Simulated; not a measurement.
**InH₄− (triplet): trial inputs and their diagnosis**

2 inputs are run for InH₄− (triplet) as typed; the log has to tell whether the result can be used and what must change.

Method: the settings change from run to run; program: unnamed code, Gaussian basis.

17 further runs of the same task are left out: 2 for a known fault of the program, 6 that didn't finish, 9 set aside as unsound or not needed.

## (1) What is computed

The geometry is a PBE0/def2-TZVPD stationary point (not a proven minimum) of the parent state, kept for this charge and spin. No spin-orbit coupling is included. Elements past krypton take def2 core potentials.

5 atoms, charge -1, spin multiplicity 3.

Atoms are counted from 1 here; the program's logs count them from 0.

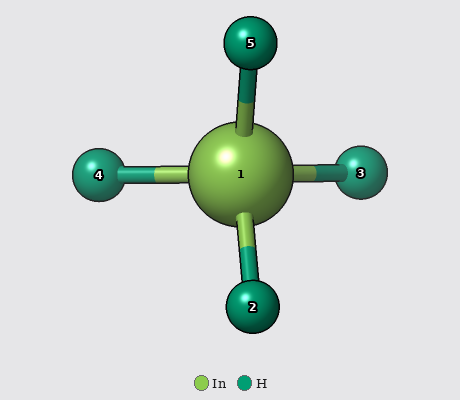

The structure; indium green, hydrogen teal; atoms are numbered from 1 in the order of the file.

## (2) Try 1

The input, in.yaml:

```yaml
crystal:
  periodic: [false, false, false]
  atoms:
    - {symbol: In, position_ang: [0.000000, 0.000000, 0.000000]}
    - {symbol: H, position_ang: [1.030800, 1.030800, 1.030800]}
    - {symbol: H, position_ang: [-1.030800, -1.030800, 1.030800]}
    - {symbol: H, position_ang: [-1.030800, 1.030800, -1.030800]}
    - {symbol: H, position_ang: [1.030800, -1.030800, -1.030800]}
basis:
  gaussian: {orbitals: def2-SVPD}
total_charge: -1
magnetization: {spin_polarized: true, initial_magnetization: 3}
hamiltonian: {pseudopotentials: {relativity: scalar}}
correlation: {method: ccsd, electrons: outside_noble_gas, diis_vectors: 2}
scf: {lower_state_search: off}
output: {forces: true}
```

Started as:

```sh
$ dft run in.yaml --threads 1 --pin off --events-out ev --progress --plain --max-ram 2393MiB
```

What it wrote:

```text
Error: a molecule whose nuclei and cores have a total charge of 25 cannot have a net charge of -1 together with 3 unpaired electrons
```

Wall time 0.06 s (1 thread of AMD EPYC, shared host).

Diagnosis: The run was refused. The number of unpaired electrons doesn't fit the electron count. Fix: make charge and initial_magnetization agree.

## (3) Try 2

The input, in.yaml:

```yaml
crystal:
  periodic: [false, false, false]
  atoms:
    - {symbol: In, position_ang: [0.000000, 0.000000, 0.000000]}
    - {symbol: H, position_ang: [1.030800, 1.030800, 1.030800]}
    - {symbol: H, position_ang: [-1.030800, -1.030800, 1.030800]}
    - {symbol: H, position_ang: [-1.030800, 1.030800, -1.030800]}
    - {symbol: H, position_ang: [1.030800, -1.030800, -1.030800]}
basis:
  gaussian: {orbitals: def2-mTZVP}
total_charge: -1
magnetization: {spin_polarized: false, initial_magnetization: 2}
hamiltonian: {xc: hf}
scf: {max_iter: 3}
output: {orbitals: {seedname: orbitals}}
```

Same command.

What it wrote:

```text
Error: invalid value for `basis.gaussian`: such a run doesn't read scf.max_iter; remove what it names
```

Run time: 0.03 s. Hardware: 1 thread of AMD EPYC, shared host.

**Diagnosis.** The run was refused. The input holds a key that the program doesn't read here. Cure: remove it or spell it as the reference does.

## (4) How the runs ended

| try | level | ended | cause | time |
| --- | --- | --- | --- | --- |
| 1 | CCSD on UHF/def2-SVPD | refused | the number of unpaired electrons doesn't fit the electron count | 0.06 s |
| 2 | HF/def2-mTZVP | refused | the input holds a key that the program doesn't read here | 0.03 s |

2 refused.
